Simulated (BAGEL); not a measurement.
**CH6FNSn (SMILES [CH3][SnH]([NH2])[F]), step by step**

We compute a series of 8 runs (RI-MP2/ANO-RCC-VDZP) of CH6FNSn. 

The calculation is run with BAGEL 1.2.2.

### Step 1. Starting point

The species is CH6FNSn (10 atoms), meant as a singlet with charge 0. As SMILES, `[CH3][SnH]([NH2])[F]`. One bond was lengthened or shortened from a relaxed shape.

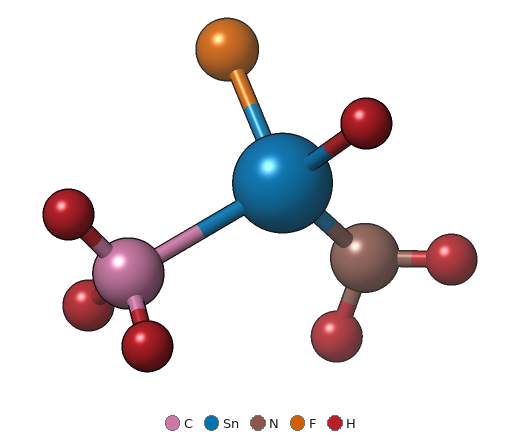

Viewed from a chosen angle; carbon pink, tin blue, nitrogen brown, fluorine orange, hydrogen red.

### Step 2. The energy at RI-MP2/ANO-RCC-VDZP (DKH2, density fitting with AutoAux) (run 1)

File job.json:

```json
{ "bagel": [

{
  "title": "molecule",
  "basis": "ano-rcc-vdzp.json",
  "df_basis": "ano-rcc-vdzp-autoaux.json",
  "angstrom": false,
  "dkh": true,
  "geometry": [
    { "atom": "C", "xyz": [    -1.49868699,     2.05551369,     0.88892150 ] },
    { "atom": "Sn", "xyz": [     0.41125921,    -0.98883510,    -0.88439750 ] },
    { "atom": "N", "xyz": [     2.87654111,    -2.05073079,     0.88023443 ] },
    { "atom": "F", "xyz": [    -2.03782585,    -3.69360010,    -0.80994229 ] },
    { "atom": "H", "xyz": [    -1.81653892,     1.58024757,     2.86803167 ] },
    { "atom": "H", "xyz": [    -0.38204782,     3.78234542,     0.77024670 ] },
    { "atom": "H", "xyz": [    -3.31660352,     2.34955507,    -0.03118615 ] },
    { "atom": "H", "xyz": [     1.21609356,    -0.80968906,    -3.99772129 ] },
    { "atom": "H", "xyz": [     3.24976202,    -1.15405574,     2.51938287 ] },
    { "atom": "H", "xyz": [     4.50057174,    -2.47932068,    -0.01833034 ] }
  ]
},

{
  "title": "hf"
},

{
  "title": "mp2",
  "ncore": 21
}

]}
```

The basis set ANO-RCC-VDZP is read from a file made from the Basis Set Exchange's data (not shown).

Command:

```console
$ BAGEL_NUM_THREADS=1 BAGEL job.json > job.out
```

The log of the run:

```text
* using 1 threads per process

  ===============================================================
  ===============================================================

  *** Geometry ***

  { "atom" : "C", "xyz" : [     -1.498687,      2.055514,      0.888922 ] },
  { "atom" : "Sn", "xyz" : [      0.411259,     -0.988835,     -0.884397 ] },
  { "atom" : "N", "xyz" : [      2.876541,     -2.050731,      0.880234 ] },
  { "atom" : "F", "xyz" : [     -2.037826,     -3.693600,     -0.809942 ] },
  { "atom" : "H", "xyz" : [     -1.816539,      1.580248,      2.868032 ] },
  { "atom" : "H", "xyz" : [     -0.382048,      3.782345,      0.770247 ] },
  { "atom" : "H", "xyz" : [     -3.316604,      2.349555,     -0.031186 ] },
  { "atom" : "H", "xyz" : [      1.216094,     -0.809689,     -3.997721 ] },
  { "atom" : "H", "xyz" : [      3.249762,     -1.154056,      2.519383 ] },
  { "atom" : "H", "xyz" : [      4.500572,     -2.479321,     -0.018330 ] },

  Number of auxiliary basis functions:     1238

  Since a DF basis is specified, we compute 2- and 3-index integrals:
    o Being stored without compression. Storage requirement is 0.131 GB

  Number of basis functions:      115
  Number of electrons      :       78

    * METHOD: MOLECULE                             6.06

  *** RHF ***

  === Nuclear Repulsion ===
   436.5830857921

      * DIIS with orbital gradients will be used.

  === RHF iteration (ano-rcc-vdzp.json) ===
      0      -6367.46222403          0.02170188           1.16
      1      -6367.71204196          0.01446875           1.17
      2      -6367.86683430          0.00181009           1.17
      3      -6367.86944798          0.00078992           1.18
      4      -6367.87006558          0.00013891           1.20
      5      -6367.87008734          0.00005831           1.16
      6      -6367.87009057          0.00001483           1.16
      7      -6367.87009103          0.00000396           1.18
      8      -6367.87009105          0.00000165           1.21
      9      -6367.87009105          0.00000057           1.20
     10      -6367.87009106          0.00000030           1.33
     11      -6367.87009106          0.00000009           1.25
     12      -6367.87009106          0.00000003           1.21
     13      -6367.87009106          0.00000001           1.19
     14      -6367.87009106          0.00000001           1.16
    * SCF iteration converged.

    * Permanent dipole moment:
           (   -1.375787,    -1.446955,    -0.280250) a.u.

    * METHOD: HF                                  22.37

  *** RHF ***

  === Nuclear Repulsion ===
   436.5830857921

      * DIIS with orbital gradients will be used.

  === RHF iteration (ano-rcc-vdzp.json) ===
      0      -6367.87009106          0.00000000           1.15
    * SCF iteration converged.

    * Permanent dipole moment:
           (   -1.375787,    -1.446955,    -0.280250) a.u.

  === DF-MP2 calculation ===

    * freezing 21 orbitals
    * 3-index integral transformation done
    * assembly done

      MP2 correlation energy:   -0.9632814531      0.54

      MP2 total energy:       -6368.8333725155

    * METHOD: MP2                                  5.03

  ===============================================================
```

Wall time 34 s (1 thread of Arm Neoverse N1, shared host); peak memory 0.45 GiB.

### Step 3. Bond 3-2 at 2.000 A: a single-point energy at RI-MP2/ANO-RCC-VDZP (DKH2, density fitting with AutoAux) (run 2)

File mp2.json:

```json
{ "bagel": [

{
  "title": "molecule",
  "basis": "ano-rcc-vdzp.json",
  "df_basis": "ano-rcc-vdzp-autoaux.json",
  "dkh": "true",
  "geometry": [
    { "atom": "C", "xyz": [ -1.93376241,  2.24291783,  0.57749652 ] },
    { "atom": "Sn", "xyz": [ -0.02381622, -0.80143096, -1.19582247 ] },
    { "atom": "N", "xyz": [  2.87654111, -2.05073079,  0.88023443 ] },
    { "atom": "F", "xyz": [ -2.47290128, -3.50619596, -1.12136726 ] },
    { "atom": "H", "xyz": [ -2.25161435,  1.76765171,  2.55660669 ] },
    { "atom": "H", "xyz": [ -0.81712325,  3.96974956,  0.45882172 ] },
    { "atom": "H", "xyz": [ -3.75167894,  2.53695921, -0.34261113 ] },
    { "atom": "H", "xyz": [  0.78101814, -0.62228492, -4.30914626 ] },
    { "atom": "H", "xyz": [  3.24976202, -1.15405574,  2.51938287 ] },
    { "atom": "H", "xyz": [  4.50057174, -2.47932068, -0.01833034 ] }
  ]
},
{ "title": "hf" },
{ "title": "mp2", "ncore": 21 }

]}
```

The basis set ANO-RCC-VDZP is read from a file made from the Basis Set Exchange's data (not shown).

Command:

```console
$ BAGEL_NUM_THREADS=1 BAGEL mp2.json > mp2.out
```

The log of the run:

```text
* using 1 threads per process

  ===============================================================
  ===============================================================

  *** Geometry ***

  { "atom" : "C", "xyz" : [     -1.933762,      2.242918,      0.577497 ] },
  { "atom" : "Sn", "xyz" : [     -0.023816,     -0.801431,     -1.195822 ] },
  { "atom" : "N", "xyz" : [      2.876541,     -2.050731,      0.880234 ] },
  { "atom" : "F", "xyz" : [     -2.472901,     -3.506196,     -1.121367 ] },
  { "atom" : "H", "xyz" : [     -2.251614,      1.767652,      2.556607 ] },
  { "atom" : "H", "xyz" : [     -0.817123,      3.969750,      0.458822 ] },
  { "atom" : "H", "xyz" : [     -3.751679,      2.536959,     -0.342611 ] },
  { "atom" : "H", "xyz" : [      0.781018,     -0.622285,     -4.309146 ] },
  { "atom" : "H", "xyz" : [      3.249762,     -1.154056,      2.519383 ] },
  { "atom" : "H", "xyz" : [      4.500572,     -2.479321,     -0.018330 ] },

  Number of auxiliary basis functions:     1238

  Since a DF basis is specified, we compute 2- and 3-index integrals:
    o Being stored without compression. Storage requirement is 0.131 GB

  Number of basis functions:      115
  Number of electrons      :       78

    * METHOD: MOLECULE                             5.92

  *** RHF ***

  === Nuclear Repulsion ===
   415.8278250747

      * DIIS with orbital gradients will be used.

  === RHF iteration (ano-rcc-vdzp.json) ===
      0      -6367.53026894          0.02138638           1.15
      1      -6367.76919104          0.01452745           1.17
      2      -6367.92841473          0.00179820           1.16
      3      -6367.93111825          0.00076861           1.16
      4      -6367.93173200          0.00013905           1.16
      5      -6367.93175644          0.00006021           1.16
      6      -6367.93176055          0.00001755           1.16
      7      -6367.93176130          0.00000469           1.16
      8      -6367.93176135          0.00000198           1.16
      9      -6367.93176135          0.00000069           1.16
     10      -6367.93176135          0.00000037           1.17
     11      -6367.93176136          0.00000011           1.17
     12      -6367.93176135          0.00000005           1.17
     13      -6367.93176136          0.00000002           1.16
     14      -6367.93176136          0.00000001           1.16
    * SCF iteration converged.

    * Permanent dipole moment:
           (   -0.968146,    -1.605599,    -0.040268) a.u.

    * METHOD: HF                                  21.59

  *** RHF ***

  === Nuclear Repulsion ===
   415.8278250747

      * DIIS with orbital gradients will be used.

  === RHF iteration (ano-rcc-vdzp.json) ===
      0      -6367.93176135          0.00000000           1.15
    * SCF iteration converged.

    * Permanent dipole moment:
           (   -0.968146,    -1.605599,    -0.040268) a.u.

  === DF-MP2 calculation ===

    * freezing 21 orbitals
    * 3-index integral transformation done
    * assembly done

      MP2 correlation energy:   -0.9594063390      0.54

      MP2 total energy:       -6368.8911676900

    * METHOD: MP2                                  4.84

  ===============================================================
```

It took 33 s on 1 thread of Arm Neoverse N1, shared host; peak memory 0.45 GiB.

Runs 3 to 4 aren't shown in full; the table further down has their settings and results.

### Step 4. Bond 3-2 at 3.200 A: a single-point energy at RI-MP2/ANO-RCC-VDZP (DKH2, density fitting with AutoAux) (run 5)

File input.json:

```json
{ "bagel" : [

{
  "title" : "molecule",
  "basis" : "ano-rcc-vdzp.json",
  "df_basis" : "ano-rcc-vdzp-autoaux.json",
  "angstrom" : false,
  "dkh" : true,
  "geometry" : [
    { "atom" : "C", "xyz" : [ -3.67391860,  2.99247391, -0.66809566 ] },
    { "atom" : "Sn", "xyz" : [ -1.76397241, -0.05187487, -2.44141466 ] },
    { "atom" : "N", "xyz" : [  2.87654111, -2.05073079,  0.88023443 ] },
    { "atom" : "F", "xyz" : [ -4.21305747, -2.75663987, -2.36695945 ] },
    { "atom" : "H", "xyz" : [ -3.99177054,  2.51720779,  1.31101451 ] },
    { "atom" : "H", "xyz" : [ -2.55727944,  4.71930565, -0.78677046 ] },
    { "atom" : "H", "xyz" : [ -5.49183514,  3.28651530, -1.58820331 ] },
    { "atom" : "H", "xyz" : [ -0.95913805,  0.12727116, -5.55473845 ] },
    { "atom" : "H", "xyz" : [  3.24976202, -1.15405574,  2.51938287 ] },
    { "atom" : "H", "xyz" : [  4.50057174, -2.47932068, -0.01833034 ] }
  ]
},
{ "title" : "hf" },
{ "title" : "mp2", "ncore" : 21 }

]}
```

The basis set ANO-RCC-VDZP is read from a file made from the Basis Set Exchange's data (not shown).

Command:

```console
$ BAGEL_NUM_THREADS=1 BAGEL input.json > input.out
```

The log of the run:

```text
* using 1 threads per process

  ===============================================================
  ===============================================================

  *** Geometry ***

  { "atom" : "C", "xyz" : [     -3.673919,      2.992474,     -0.668096 ] },
  { "atom" : "Sn", "xyz" : [     -1.763972,     -0.051875,     -2.441415 ] },
  { "atom" : "N", "xyz" : [      2.876541,     -2.050731,      0.880234 ] },
  { "atom" : "F", "xyz" : [     -4.213057,     -2.756640,     -2.366959 ] },
  { "atom" : "H", "xyz" : [     -3.991771,      2.517208,      1.311015 ] },
  { "atom" : "H", "xyz" : [     -2.557279,      4.719306,     -0.786770 ] },
  { "atom" : "H", "xyz" : [     -5.491835,      3.286515,     -1.588203 ] },
  { "atom" : "H", "xyz" : [     -0.959138,      0.127271,     -5.554738 ] },
  { "atom" : "H", "xyz" : [      3.249762,     -1.154056,      2.519383 ] },
  { "atom" : "H", "xyz" : [      4.500572,     -2.479321,     -0.018330 ] },

  Number of auxiliary basis functions:     1238

  Since a DF basis is specified, we compute 2- and 3-index integrals:
    o Being stored without compression. Storage requirement is 0.131 GB

  Number of basis functions:      115
  Number of electrons      :       78

    * METHOD: MOLECULE                             5.94

  *** RHF ***

  === Nuclear Repulsion ===
   368.7864710974

      * DIIS with orbital gradients will be used.

  === RHF iteration (ano-rcc-vdzp.json) ===
      0      -6367.24891830          0.02384974           1.17
      1      -6367.27749471          0.02400662           1.18
      2      -6367.76296546          0.00428658           1.17
      3      -6367.77960839          0.00137433           1.17
      4      -6367.78207860          0.00049595           1.17
      5      -6367.78248579          0.00028348           1.17
      6      -6367.78261036          0.00010821           1.17
      7      -6367.78263800          0.00003456           1.17
      8      -6367.78264232          0.00001507           1.17
      9      -6367.78264327          0.00000932           1.17
     10      -6367.78264400          0.00000613           1.17
     11      -6367.78264429          0.00000341           1.17
     12      -6367.78264439          0.00000170           1.18
     13      -6367.78264440          0.00000078           1.17
     14      -6367.78264440          0.00000026           1.17
     15      -6367.78264441          0.00000015           1.17
     16      -6367.78264441          0.00000007           1.17
     17      -6367.78264441          0.00000004           1.17
     18      -6367.78264441          0.00000002           1.17
     19      -6367.78264441          0.00000001           1.17
    * SCF iteration converged.

    * Permanent dipole moment:
           (    0.087568,    -2.010152,     0.573374) a.u.

    * METHOD: HF                                  27.68

  *** RHF ***

  === Nuclear Repulsion ===
   368.7864710974

      * DIIS with orbital gradients will be used.

  === RHF iteration (ano-rcc-vdzp.json) ===
      0      -6367.78264440          0.00000001           1.17
    * SCF iteration converged.

    * Permanent dipole moment:
           (    0.087568,    -2.010151,     0.573373) a.u.

  === DF-MP2 calculation ===

    * freezing 21 orbitals
    * 3-index integral transformation done
    * assembly done

      MP2 correlation energy:   -0.9765319284      0.55

      MP2 total energy:       -6368.7591763327

    * METHOD: MP2                                  4.88

  ===============================================================
```

Wall time 39 s (1 thread of Arm Neoverse N1, shared host); peak memory 0.45 GiB.

Runs 6 to 7 aren't shown in full; the table further down has their settings and results.

### Step 5. Bond 3-2 at 5.600 A: a single-point energy at RI-MP2/ANO-RCC-VDZP (DKH2, density fitting with AutoAux) (run 8)

File input.json:

```json
{ "bagel" : [

{
  "title" : "molecule",
  "basis" : "ano-rcc-vdzp.json",
  "df_basis" : "ano-rcc-vdzp-autoaux.json",
  "dkh" : true,
  "geometry" : [
    { "atom" : "C", "xyz" : [    -7.15437461,     4.49164656,    -3.15938397 ] },
    { "atom" : "Sn", "xyz" : [    -5.24442841,     1.44729778,    -4.93270297 ] },
    { "atom" : "N", "xyz" : [     2.87654111,    -2.05073079,     0.88023443 ] },
    { "atom" : "F", "xyz" : [    -7.69351347,    -1.25746723,    -4.85824776 ] },
    { "atom" : "H", "xyz" : [    -7.47222654,     4.01638044,    -1.18027380 ] },
    { "atom" : "H", "xyz" : [    -6.03773544,     6.21847829,    -3.27805878 ] },
    { "atom" : "H", "xyz" : [    -8.97229114,     4.78568795,    -4.07949162 ] },
    { "atom" : "H", "xyz" : [    -4.43959406,     1.62644381,    -8.04602676 ] },
    { "atom" : "H", "xyz" : [     3.24976202,    -1.15405574,     2.51938287 ] },
    { "atom" : "H", "xyz" : [     4.50057174,    -2.47932068,    -0.01833034 ] }
  ]
},

{ "title" : "hf" },

{ "title" : "mp2", "ncore" : 21 }

]}
```

The basis set ANO-RCC-VDZP is read from a file made from the Basis Set Exchange's data (not shown).

Command:

```console
$ BAGEL_NUM_THREADS=1 BAGEL input.json > input.out
```

The log of the run:

```text
* using 1 threads per process

  ===============================================================
  ===============================================================

  *** Geometry ***

  { "atom" : "C", "xyz" : [     -7.154375,      4.491647,     -3.159384 ] },
  { "atom" : "Sn", "xyz" : [     -5.244428,      1.447298,     -4.932703 ] },
  { "atom" : "N", "xyz" : [      2.876541,     -2.050731,      0.880234 ] },
  { "atom" : "F", "xyz" : [     -7.693513,     -1.257467,     -4.858248 ] },
  { "atom" : "H", "xyz" : [     -7.472227,      4.016380,     -1.180274 ] },
  { "atom" : "H", "xyz" : [     -6.037735,      6.218478,     -3.278059 ] },
  { "atom" : "H", "xyz" : [     -8.972291,      4.785688,     -4.079492 ] },
  { "atom" : "H", "xyz" : [     -4.439594,      1.626444,     -8.046027 ] },
  { "atom" : "H", "xyz" : [      3.249762,     -1.154056,      2.519383 ] },
  { "atom" : "H", "xyz" : [      4.500572,     -2.479321,     -0.018330 ] },

  Number of auxiliary basis functions:     1238

  Since a DF basis is specified, we compute 2- and 3-index integrals:
    o Being stored without compression. Storage requirement is 0.131 GB

  Number of basis functions:      115
  Number of electrons      :       78

    * METHOD: MOLECULE                             5.68

  *** RHF ***

  === Nuclear Repulsion ===
   331.7664826247

      * DIIS with orbital gradients will be used.

  === RHF iteration (ano-rcc-vdzp.json) ===
      0      -6367.05390161          0.02459524           1.14
      1      -6363.88321600          0.03852136           1.14
      2      -6367.39180419          0.01576035           1.14
      3      -6367.52318614          0.00910739           1.13
      4      -6367.59394484          0.00339408           1.14
      5      -6367.43120020          0.01472439           1.14
      6      -6367.48899109          0.01276804           1.14
      7      -6367.56437984          0.00999701           1.14
      8      -6367.59966572          0.00822534           1.13
      9      -6367.61133131          0.00751512           1.14
     10      -6367.65803579          0.00266701           1.14
     11      -6367.66440008          0.00059834           1.13
     12      -6367.66571730          0.00025744           1.14
     13      -6367.66635760          0.00023227           1.14
     14      -6367.66675667          0.00039843           1.14
     15      -6367.66697164          0.00004514           1.15
     16      -6367.66698117          0.00008052           1.14
     17      -6367.66698645          0.00003314           1.14
     18      -6367.66698750          0.00001438           1.14
     19      -6367.66698779          0.00000181           1.14
     20      -6367.66698779          0.00000061           1.14
     21      -6367.66698780          0.00000031           1.15
     22      -6367.66698780          0.00000015           1.15
     23      -6367.66698780          0.00000004           1.14
     24      -6367.66698780          0.00000002           1.14
     25      -6367.66698780          0.00000001           1.13
     26      -6367.66698780          0.00000001           1.14
    * SCF iteration converged.

    * Permanent dipole moment:
           (   -0.113352,    -1.980743,     0.462047) a.u.

    * METHOD: HF                                  34.87

  *** RHF ***

  === Nuclear Repulsion ===
   331.7664826247

      * DIIS with orbital gradients will be used.

  === RHF iteration (ano-rcc-vdzp.json) ===
      0      -6367.66698780          0.00000001           1.15
      1      -6367.66698780          0.00000004           1.15
      2      -6367.66698779          0.00000000           1.15
    * SCF iteration converged.

    * Permanent dipole moment:
           (   -0.113353,    -1.980742,     0.462046) a.u.

  === DF-MP2 calculation ===

    * freezing 21 orbitals
    * 3-index integral transformation done
    * assembly done

      MP2 correlation energy:   -1.1029726801      0.53

      MP2 total energy:       -6368.7699604720

    * METHOD: MP2                                  7.06

  ===============================================================
```

Wall time 48 s (1 thread of Arm Neoverse N1, shared host); peak memory 0.45 GiB.

### Step 6. All runs side by side

```tsv
run	partner	energy (Eh)	correlation energy (mEh)	wall time
1	bond 3-2 at 1.700 A	-6368.833373	-963.3	34 s
2	bond 3-2 at 2.000 A	-6368.891168	-959.4	33 s
3	bond 3-2 at 2.300 A	-6368.866454	-959.9	35 s
4	bond 3-2 at 2.700 A	-6368.811814	-964.3	36 s
5	bond 3-2 at 3.200 A	-6368.759176	-976.5	39 s
6	bond 3-2 at 3.800 A	-6368.732530	-1002.2	41 s
7	bond 3-2 at 4.600 A	-6368.737317	-1045.9	40 s
8	bond 3-2 at 5.600 A	-6368.769960	-1103.0	48 s
```

### Step 7. What came out

| quantity | value |
| --- | --- |
| bond 3-2 at 5.600 A: total energy | -6368.76996 Eh |
| bond 3-2 at 5.600 A: correlation energy (21 core orbitals frozen) | -1103.0 mEh |

What this shows: The lowest energy is that of run 2; the highest lies 4.317 eV above it. In runs 6, 7, 8 a closed-shell determinant meets a far-stretched bond, which it describes badly. All runs together took 5.1 min, the longest 48 s.
